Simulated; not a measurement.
# Simulated STM of Ta2NOS MXene, 2 layers, AB, part 2 of 3

What would an STM show on Ta2NOS MXene, 2 layers, AB at several biases?

Plane-wave DFT, PBE-D4, built-in PAW (the session's first sound run).

So far. Step 2 (Relaxation): The lattice constant a goes from 3.155 to 3.197 Å.

## (3) Band densities for the images

This step: plane-wave DFT, PBE-D4, built-in PAW; Tersoff-Hamann images.

In the Tersoff-Hamann model the current follows the density of the states between the Fermi level and the bias, at the tip's place. That density is a faint tail, so the mesh is dense, empty bands are added and converged tightly, and narrow windows give the spectrum.

The cell differs from the one that the last finished run ended in (c 59.016 → 30.289 Å).

File input.yaml:

```yaml
crystal:
  lattice:
    - [3.1974763605, 0.0, 0.0]
    - [-1.5987381802, 2.7690957562, 0.0]
    - [0.0, 0.0, 30.2888135217]
  atoms:
    - { symbol: S, position: [0.3333333333, 0.6666666667, 0.2806316594] }
    - { symbol: Ta, position: [0.6666666667, 0.3333333333, 0.3340557267] }
    - { symbol: "N", position: [0.0, 0.0, 0.3750076189] }
    - { symbol: Ta, position: [0.3333333333, 0.6666666667, 0.4115573063] }
    - { symbol: O, position: [0.6666666667, 0.3333333333, 0.4459555975] }
    - { symbol: S, position: [0.6666666667, 0.3333333333, 0.5539922227] }
    - { symbol: Ta, position: [0.0, 0.0, 0.6073857233] }
    - { symbol: "N", position: [0.3333333333, 0.6666666667, 0.6483435816] }
    - { symbol: Ta, position: [0.6666666667, 0.3333333333, 0.6849119222] }
    - { symbol: O, position: [0.0, 0.0, 0.7193683406] }
kpoints:
  mp_grid: { grid: [24, 24, 1] }
hamiltonian:
  xc: pbe
  dispersion: d4
scf:
  occupations: { method: fermi_dirac, width: 0.05 }
  convergence: { dr2_threshold: 1.0e-09 }
  n_extra_bands: 18
efield:
  axis: 3
  dipole_correction: true
  ramp_position: 0.97
  ramp_width: 0.06
output:
  band_densities:
    - { e_range: [-1.2, 0] }
    - { e_range: [-2.0, 0] }
    - { e_range: [-2.8, 0] }
    - { e_range: [0, 1.2] }
    - { e_range: [0, 2.0] }
    - { e_range: [0, 2.8] }
    - { e_range: [-3.0, -2.8] }
    - { e_range: [-2.8, -2.6] }
    - { e_range: [-2.6, -2.4] }
    - { e_range: [-2.4, -2.2] }
    - { e_range: [-2.2, -2.0] }
    - { e_range: [-2.0, -1.8] }
    - { e_range: [-1.8, -1.6] }
    - { e_range: [-1.6, -1.4] }
    - { e_range: [-1.4, -1.2] }
    - { e_range: [-1.2, -1.0] }
    - { e_range: [-1.0, -0.8] }
    - { e_range: [-0.8, -0.6] }
    - { e_range: [-0.6, -0.4] }
    - { e_range: [-0.4, -0.2] }
    - { e_range: [-0.2, 0.0] }
    - { e_range: [0.0, 0.2] }
    - { e_range: [0.2, 0.4] }
    - { e_range: [0.4, 0.6] }
    - { e_range: [0.6, 0.8] }
    - { e_range: [0.8, 1.0] }
    - { e_range: [1.0, 1.2] }
    - { e_range: [1.2, 1.4] }
    - { e_range: [1.4, 1.6] }
    - { e_range: [1.6, 1.8] }
    - { e_range: [1.8, 2.0] }
    - { e_range: [2.0, 2.2] }
    - { e_range: [2.2, 2.4] }
    - { e_range: [2.4, 2.6] }
    - { e_range: [2.6, 2.8] }
    - { e_range: [2.8, 3.0] }
  band_residual_tolerance: 0.0001
  dos: { projected: true, e_range: [-5, 4] }
  write_potential: true
  write_density: true
  volumetric_format: npy
```

Launch:

```
dft run input.yaml --threads 4 --pin off --max-ram 6144MiB --backend cpu --events-out ev --progress --plain --runs-dir out
```

Numbers of over 12 decimals in the logs are rounded to 6 here.

The log of the run:

```text
[...]
Crystal: 10 atoms, lattice volume = 268.181 Å³
Basis set: ecut = 420 eV, 5297 PW (Γ)
Bands: 61, of which v1, the nominal top of the filled ones, is band 43 counted from 1 (42 counted from 0)
Symmetry: 6 space group operations
[...]
k-points: 61 of 576 (time reversal used)
[...]
SCF iter   1: F=—  HF=-43447.514995 eV  |F-HF|=—  |Δ(HF+E_count)|=         —  Δρ=4.16e-3  dr2=9.05e-2  ethr=1.77e-3  p=0.004 e·Å  D=2.71e-3 V/Å  ΔV_dip=-0.08 eV  dr2_dipole=3.71e-4  V_vac-E_F(+/−)=5.30/5.38 eV  ⟨swp⟩=7.7  Hψ=18074  notcnv=0  defer=381
efield: sawtooth ramp at fractional position 0.9700 (set: `efield.ramp_position`, or a place that a band, a saddle search or an elastic batch's reference lends), width 0.0600; the density the first Hamiltonian is built on has a dipole p = 0.004 e·Å; the dipole correction subtracts the counter field D = 2.71e-3 V/Å, which shifts the + side's vacuum level by -0.08 eV against the − side's; the planar-averaged density in the ramp window peaks in size at 3.7e-5 e/Å³
[...]
SCF iter   2: F=—  HF=-43447.514009 eV  |F-HF|=—  |Δ(HF+E_count)|=   9.86e-4  Δρ=2.15e-3  dr2=6.01e-2  ethr=1.05e-4  p=-0.005 e·Å  D=-3.38e-3 V/Å  ΔV_dip=0.10 eV  dr2_dipole=4.92e-3  V_vac-E_F(+/−)=4.93/4.83 eV  ⟨swp⟩=3.4  Hψ=7477  notcnv=0  defer=543
[...]
SCF iter   9: F=-43447.504919 eV  HF=-43447.504919 eV  |F-HF|=7.28e-11  |Δ(HF+E_count)|=   5.03e-9  Δρ=4.70e-7  dr2=4.78e-10  ethr=1.16e-12  p=0.003 e·Å  D=1.94e-3 V/Å  ΔV_dip=-0.06 eV  dr2_dipole=2.94e-12  V_vac-E_F(+/−)=5.02/5.08 eV  ⟨swp⟩=18.9  Hψ=22240  notcnv=0
SCF 1 converged in 9 iterations: F = -43447.504919 eV  dr2 = 4.78e-10
[...]
SCF converged after 9 iterations
Free energy (F): -43447.504919 eV
[...]
Internal energy: -43447.484307 eV  (E = F + TS)
E sigma→0 (E₀):  -43447.494613 eV
Entropy (-TS):   -0.020613 eV (-2.061 meV/atom)
Fermi energy:    4.946839 eV
Dipole field:    D = 0.001940 V/Å  (p = 0.002876 e·Å, saw-weighted, corrected)
Work function:   Φ+ = 5.0242 eV   Φ− = 5.0829 eV
Levels:          The Fermi level and band energies are counted from a zero that moves with the ramp; work functions are not
[...]
--- Band table (eV; the first three rows and the last of 61) ---
  k-point 0: bands = [... 39 lower, 3.2742, 3.7807, 3.7807, 3.7813, 3.7813, 4.3202, 4.3682, 5.8893, ... 14 higher]
  k-point 1: bands = [... 39 lower, 3.1548, 3.8445, 3.8484, 3.9273, 3.9325, 4.3769, 4.4282, 5.9049, ... 14 higher]
  k-point 2: bands = [... 39 lower, 2.9673, 3.7764, 3.7886, 4.1987, 4.2061, 4.5682, 4.6219, 5.9687, ... 14 higher]
  k-point 60: bands = [... 39 lower, 1.1369, 4.4996, 4.5094, 5.2367, 5.2378, 5.5010, 5.5046, 7.1590, ... 14 higher]
--- Band densities, each state counted as filled ---
  window                                       electrons  max residual (eV)  cut levels
  e_range: [-1.2, 0]                            3.243056             4.8e-6           0
  e_range: [-2, 0]                              5.486111             4.8e-6           0
  e_range: [-2.8, 0]                            8.402778             4.8e-6           0
  e_range: [0, 1.2]                             4.201389             3.4e-5           0
  e_range: [0, 2]                              10.736111             3.5e-5           0
  e_range: [0, 2.8]                            14.805556             3.5e-5           0
  e_range: [-3, -2.8]                           0.687500             3.5e-6           0
  e_range: [-2.8, -2.6]                         0.812500             3.8e-6           0
  e_range: [-2.6, -2.4]                         0.739583             3.2e-6           0
  e_range: [-2.4, -2.2]                         0.781250             3.7e-6           0
  e_range: [-2.2, -2]                           0.583333             3.6e-6           0
  e_range: [-2, -1.8]                           0.583333             3.6e-6           0
  e_range: [-1.8, -1.6]                         0.576389             3.8e-6           0
  e_range: [-1.6, -1.4]                         0.500000             3.0e-6           0
  e_range: [-1.4, -1.2]                         0.583333             3.7e-6           0
  e_range: [-1.2, -1]                           0.722222             4.0e-6           0
  e_range: [-1, -0.8]                           0.291667             3.2e-6           0
  e_range: [-0.8, -0.6]                         0.711806             3.8e-6           0
  e_range: [-0.6, -0.4]                         0.559028             4.0e-6           0
  e_range: [-0.4, -0.2]                         0.395833             3.7e-6           0
  e_range: [-0.2, 0]                            0.562500             4.8e-6           0
  e_range: [0, 0.2]                             0.437500             2.6e-5           0
  e_range: [0.2, 0.4]                           0.597222             2.0e-5           0
  e_range: [0.4, 0.6]                           0.472222             3.3e-5           0
  e_range: [0.6, 0.8]                           0.687500             3.3e-5           0
  e_range: [0.8, 1]                             0.506944             3.4e-5           0
  e_range: [1, 1.2]                             1.500000             3.4e-5           0
  e_range: [1.2, 1.4]                           1.791667             3.5e-5           0
  e_range: [1.4, 1.6]                           1.701389             3.2e-5           0
  e_range: [1.6, 1.8]                           2.020833             3.5e-5           0
  e_range: [1.8, 2]                             1.020833             3.3e-5           0
  e_range: [2, 2.2]                             0.979167             3.4e-5           0
  e_range: [2.2, 2.4]                           0.618056             3.4e-5           0
  e_range: [2.4, 2.6]                           0.944444             3.3e-5           0
  e_range: [2.6, 2.8]                           1.527778             3.2e-5           0
  e_range: [2.8, 3]                             1.993056             3.4e-5           0
```

The job ended after 35 s (4 threads of Arm Neoverse V2, shared host; peak memory 1.4 GiB; 2.3 min of CPU time).

This step gave:

```
energy at zero smearing        : -43447.4946 eV
work function, upper face      : 5.024 eV
work function, lower face      : 5.083 eV
dipole along the normal        : 0.002876 e·Å
decay constant at -1.2 V       : 1.333 Å⁻¹
decay constant at -2 V         : 1.383 Å⁻¹
decay constant at -2.8 V       : 1.404 Å⁻¹
decay constant at +1.2 V       : 1.214 Å⁻¹
decay constant at +2 V         : 1.105 Å⁻¹
decay constant at +2.8 V       : 0.9118 Å⁻¹
step between the vacuum levels : -0.05877 eV
```

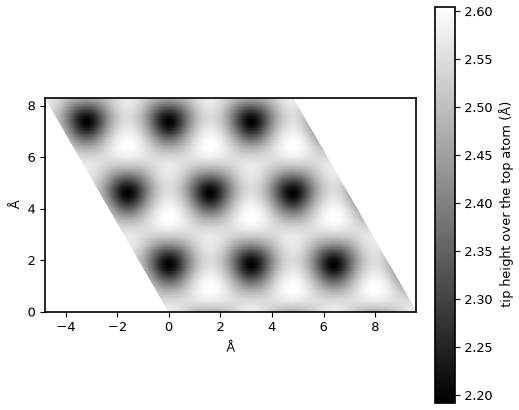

Tip height over the top atom over a1 and a2. Constant current at the density 3.771e-05 e/Å^3, sample bias +1.2 V. The cell is repeated, with its origin at the lower left corner.

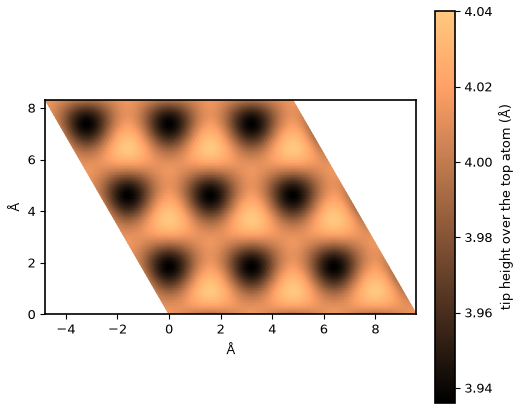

Tip height over the top atom over a1 and a2. Constant current at the density 9.150e-07 e/Å^3, sample bias +1.2 V. The cell is repeated, with its origin at the lower left corner.

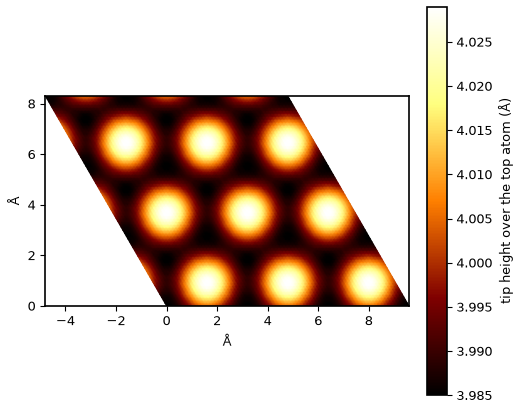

Tip height over the top atom over a1 and a2. Constant current at the density 1.124e-05 e/Å^3, sample bias +2.8 V. The cell is repeated, with its origin at the lower left corner.

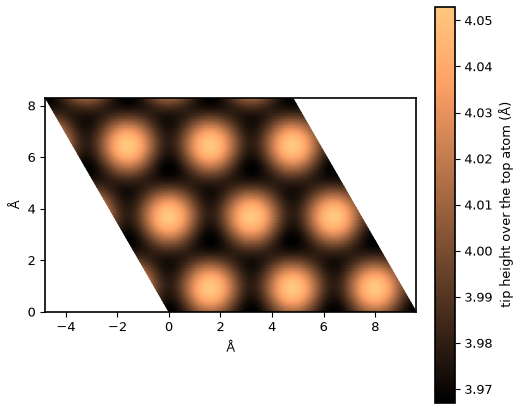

Tip height over the top atom over a1 and a2. Constant current at the density 3.252e-06 e/Å^3, sample bias +2 V. The cell is repeated, with its origin at the lower left corner.

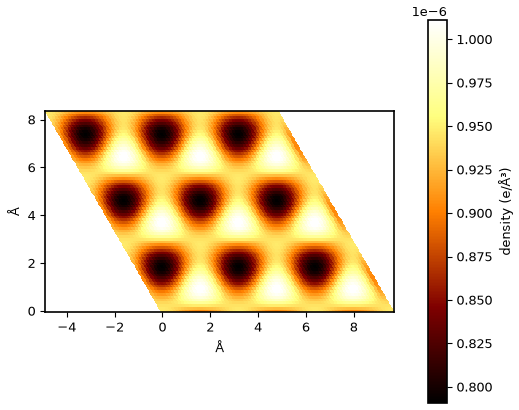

Density over a1 and a2. Constant height 4 Å over the top atom, sample bias +1.2 V. The cell is repeated, with its origin at the lower left corner.

Local density of states 4 A over the top atom against energy, zero at the Fermi level; values in e/(Å³ eV):

```csv
energy (eV),mean over the cell,over O (atom 10),over Ta (atom 9),over N (atom 8)
-2,2.2e-7,2.9e-7,1.6e-7,2.2e-7
-1,1.3e-7,1.9e-7,9.7e-8,1.2e-7
0,5.8e-7,6.6e-7,5.5e-7,5.3e-7
1,9.8e-7,9.4e-7,1.2e-6,8.6e-7
2,3.2e-6,2.7e-6,3.9e-6,3.0e-6
```

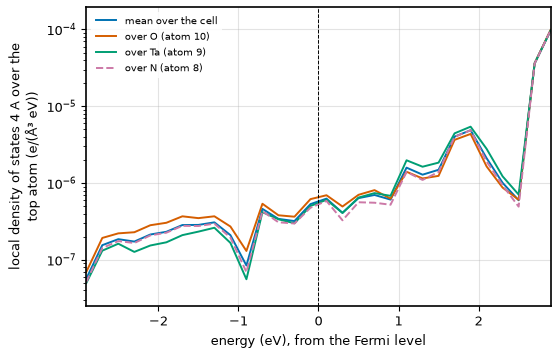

Local density of states 4 A over the top atom, plotted against energy.

States from -2.8 to 0 eV. Table of planar mean of the window's density by height over the top atom:

```csv
height over the top atom (Å),planar mean of the window's density (e/Å³)
1.50,0.00106
1.75,5.0e-4
2.00,2.4e-4
2.25,1.1e-4
2.50,5.5e-5
2.75,2.7e-5
3.00,1.3e-5
3.25,6.4e-6
3.50,3.1e-6
3.75,1.5e-6
4.00,7.6e-7
4.25,3.8e-7
4.50,1.9e-7
4.75,9.4e-8
5.00,4.8e-8
5.25,2.4e-8
5.50,1.2e-8
5.75,6.3e-9
6.00,3.2e-9
6.25,1.7e-9
6.50,8.6e-10
6.75,4.5e-10
```

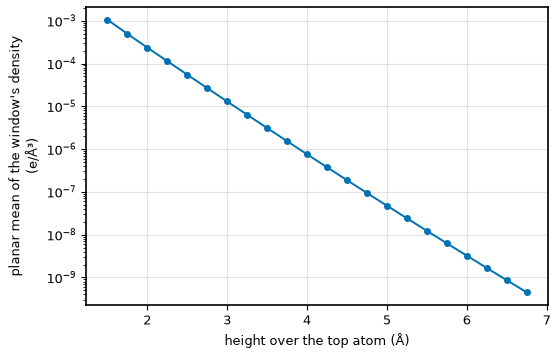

Planar mean of the window's density against height over the top atom.

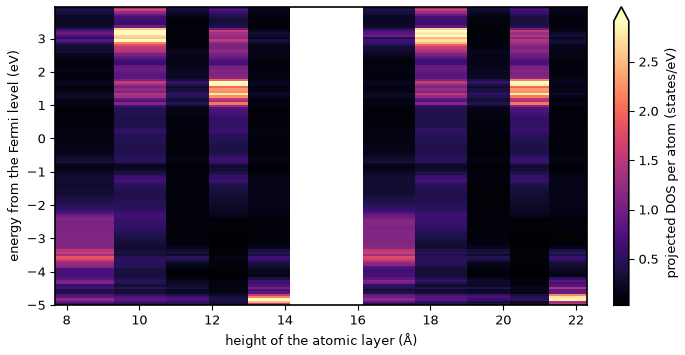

Projected DOS per atom over height of the atomic layer and energy from the Fermi level. Layers: S Ta N Ta O S Ta N Ta O from below.

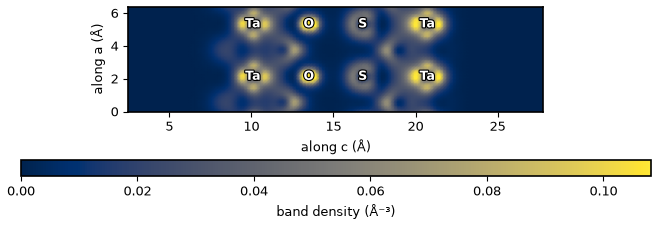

Band density in the ca plane at fractional y = 0.333, with atoms of Ta and O and S within 0.2 Å of it. The far vacuum is left out of the map.

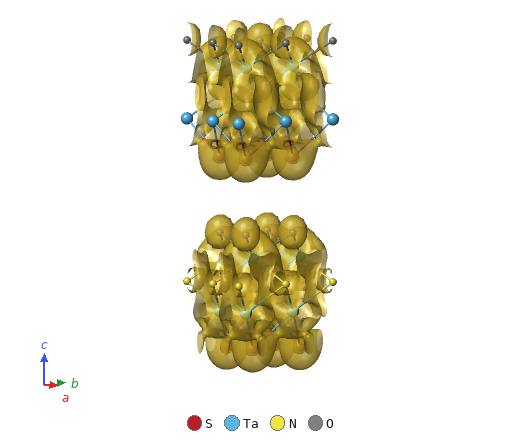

Surface of band density = 0.026 Å⁻³, which holds about 70 % of the integral of its size. 2×2×1 cells are drawn. Bonds to atoms that aren't drawn are left out.

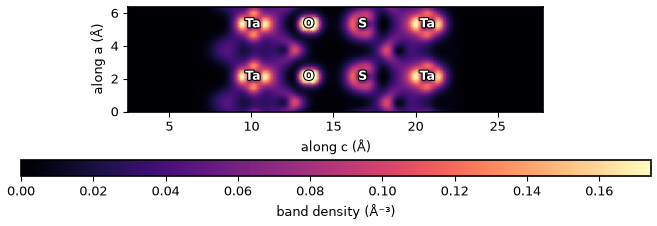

Band density in the ca plane at fractional y = 0.333, with atoms of Ta and O and S within 0.2 Å of it. The far vacuum is left out of the map.

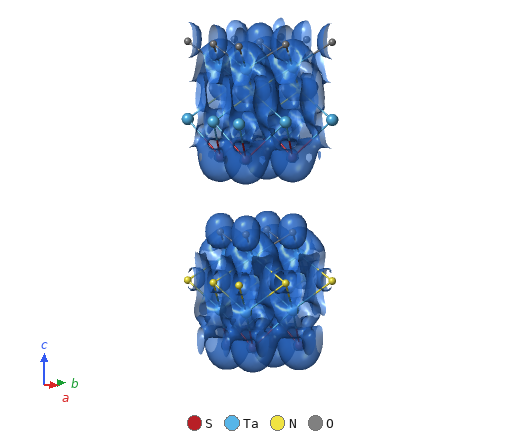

Surface of band density = 0.044 Å⁻³, which holds about 70 % of the integral of its size. 2×2×1 cells are drawn. Bonds to atoms that aren't drawn are left out.

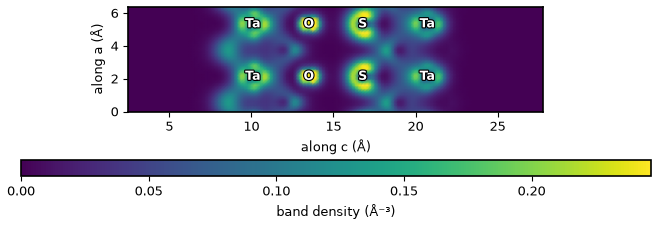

Band density in the ca plane at fractional y = 0.333, with atoms of Ta and O and S within 0.2 Å of it. The far vacuum is left out of the map.

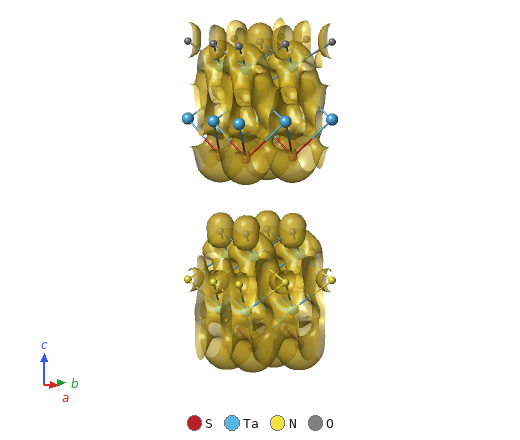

Surface of band density = 0.067 Å⁻³, which holds about 70 % of the integral of its size. 2×2×1 cells are drawn. Bonds to atoms that aren't drawn are left out.

By hand: a state at energy E under a flat barrier decays with κ = 0.512 √(barrier in eV) Å⁻¹. For the window at +1.2 V the mean barrier is 5.02 − (+0.60) = 4.42 eV, so κ = 1.08 Å⁻¹ for states at the zone centre; the fit gives 1.21 Å⁻¹. It is larger, as for states with momentum along the surface, which decay faster.

Over the biases and setpoints the corrugation runs from 0.045 to 0.42 Å.

## (4) Varying the input

A run with a changed input: it repeats the earlier run that gave the images with kpoints.mp_grid.grid from [24, 24, 1] to [6, 6, 1]; its output block differs too.

input.yaml, the sections that differ from step 3:

```yaml
kpoints:
  mp_grid: { grid: [6, 6, 1] }
output:
  band_densities: [{ e_range: [-2.0, 0] }, { e_range: [0, 2.0] }]
  write_potential: true
  write_density: true
  volumetric_format: npy
# crystal, hamiltonian, scf, efield: as in step 3
```

The log of the run:

```text
[...]
Crystal: 10 atoms, lattice volume = 268.181 Å³
Basis set: ecut = 420 eV, 5297 PW (Γ)
Bands: 61, of which v1, the nominal top of the filled ones, is band 43 counted from 1 (42 counted from 0)
Symmetry: 6 space group operations
[...]
k-points: 7 of 36 (time reversal used)
[...]
SCF iter   1: F=—  HF=-43447.456765 eV  |F-HF|=—  |Δ(HF+E_count)|=         —  Δρ=4.21e-3  dr2=9.26e-2  ethr=1.77e-3  p=0.004 e·Å  D=2.71e-3 V/Å  ΔV_dip=-0.08 eV  dr2_dipole=3.77e-5  V_vac-E_F(+/−)=5.16/5.24 eV  ⟨swp⟩=8.1  Hψ=2103  notcnv=0  defer=42
[...]
SCF iter   9: F=-43447.447103 eV  HF=-43447.447103 eV  |F-HF|=1.46e-11  |Δ(HF+E_count)|=   2.63e-9  Δρ=2.54e-7  dr2=2.63e-10  ethr=1.16e-12  p=0.004 e·Å  D=2.44e-3 V/Å  ΔV_dip=-0.07 eV  dr2_dipole=2.25e-12  V_vac-E_F(+/−)=4.85/4.93 eV  ⟨swp⟩=15.1  Hψ=1780  notcnv=0
SCF 1 converged in 9 iterations: F = -43447.447103 eV  dr2 = 2.63e-10
[...]
SCF converged after 9 iterations
Free energy (F): -43447.447103 eV
[...]
Internal energy: -43447.417375 eV  (E = F + TS)
E sigma→0 (E₀):  -43447.432239 eV
Entropy (-TS):   -0.029728 eV (-2.973 meV/atom)
Fermi energy:    5.102896 eV
Dipole field:    D = 0.002438 V/Å  (p = 0.003613 e·Å, saw-weighted, corrected)
Work function:   Φ+ = 4.8543 eV   Φ− = 4.9281 eV
[...]
--- Band table (eV; the first three rows and the last of 7) ---
  k-point 0: bands = [... 39 lower, 3.2862, 3.7938, 3.7938, 3.7956, 3.7956, 4.3306, 4.3780, 5.8994, ... 14 higher]
  k-point 1: bands = [... 39 lower, 2.7259, 3.3266, 3.3877, 4.7483, 4.7573, 5.0513, 5.1049, 6.1331, ... 14 higher]
  k-point 2: bands = [... 39 lower, 2.5553, 2.5719, 2.7021, 5.8286, 5.8846, 5.8956, 5.8996, 6.2011, ... 14 higher]
  k-point 6: bands = [... 39 lower, 1.1421, 4.5146, 4.5229, 5.2458, 5.2461, 5.5071, 5.5121, 7.1696, ... 14 higher]
--- Band densities, each state counted as filled ---
  window                                       electrons  max residual (eV)  cut levels
  e_range: [-2, 0]                              5.111111             3.0e-6           0
  e_range: [0, 2]                              12.111111             2.6e-4           0
```

The job ended after 3.5 s (4 threads; peak memory 0.69 GiB; 13 s of CPU time).

```csv
quantity,this run,earlier run,difference
"work function, upper face (eV)",4.854,5.024,-0.17
"work function, lower face (eV)",4.928,5.083,-0.15
dipole along the normal (e·Å),0.003613,0.002876,7.4e-4
decay constant at -2 V (Å⁻¹),1.352,1.383,-0.031
"corrugation at -2 V, setpoint from 2.5 Å (Å)",0.3411,0.3618,-0.021
decay constant at +2 V (Å⁻¹),1.069,1.105,-0.035
"corrugation at +2 V, setpoint from 2.5 Å (Å)",0.3292,0.3381,-0.0089
```

What moves beyond 0.01 in its unit (for the dipole 0.5 % and 5e-5 e·Å, for corrugations under 0.1 Å a tenth of their size): work function, upper face (-0.17 eV), work function, lower face (-0.155 eV), dipole along the normal (+0.000737 e·Å), decay constant at +2 V (-0.0353 Å⁻¹) and decay constant at -2 V (-0.0306 Å⁻¹), among others.

The change shows in the results, which are not taken further.

[end of part 2 of 3]

[Logs are printed without paths, hosts, clocks, repeated set-up lines and the standing remarks that a program may print on its own settings, such as how far it seeks lower states.]

[Hosts, paths, dates, database ids (printed as entryN), source tags and the programs' standing remarks are cut or masked in the printed files.]
